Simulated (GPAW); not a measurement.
TlCl (honeycomb monolayer), treated twice.

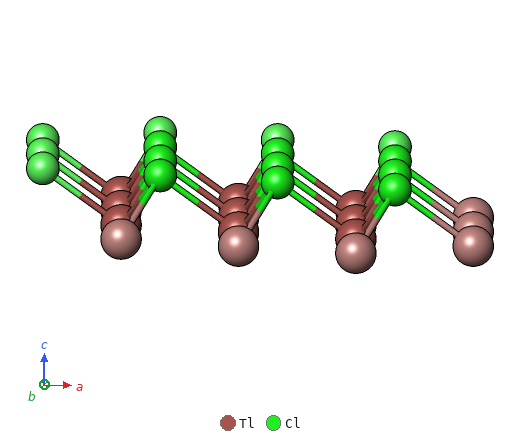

The structure (thallium brown, chlorine green). 3×3×1 cells are drawn. Some periodic images of atoms are drawn too.

The cell holds 2 atoms: 1 Tl and 1 Cl. Its edges and angles: a = 3.901 Å, b = 3.901 Å, c = 11.400 Å, α = 90.0°, β = 90.0°, γ = 120.0°. Vacuum lies along c.

```
Tl Cl
1.0
     3.90093    0.00000    0.00000
    -1.95046    3.37830    0.00000
     0.00000    0.00000   11.40000
Tl Cl
1 1
Direct
  0.33333 0.66667 0.42833
  0.66667 0.33333 0.57180
```

The structure was relaxed with LDA. The runs that relaxed it are not among those shown. Spin-orbit coupling is left out unless a run names it.

The first (GPAW, one-shot HSE06 on LDA, PAW, 6×6×1 mesh, static) moved the gap on the mesh from 3.22 eV to 4.09 eV.

Q: What gap does the second give (GPAW, one-shot Hartree-Fock on LDA, PAW, 6×6×1 mesh, static)?

9.18 eV, that is +5.09 eV from the first. Without screening, exchange opens the gap far too much.

Wall times in the study that this comes from, which may hold more runs than are used here (GPAW, TlCl, 2 atoms, cutoff 450 eV), all on 4 MPI ranks of Intel Xeon Platinum 8488C (Sapphire Rapids), shared host:

| run | level | k-mesh | wall time |
| --- | --- | --- | --- |
| SCF | LDA | 9×9×1 | 5.1 s |
| hybrid levels | HSE06 on LDA | 6×6×1 | 4.1 s |
| hybrid levels | Hartree-Fock on LDA | 6×6×1 | 4.3 s |

Each time is that of one step. Some steps read the files of earlier runs, which need not all be listed here.

[Paths, hosts, dates, memory and timing lines, banners, echoed tables and standing remarks are left out of the program output.]

[Logs are printed without paths, hosts, clocks, repeated set-up lines and the standing remarks that a program may print on its own settings, such as how far it seeks lower states.]

[Runs of the session that timed out or met a known fault of the program may be left out.]

[Hosts, paths, dates, database ids (printed as entryN), source tags and the programs' standing remarks are cut or masked in the printed files.]
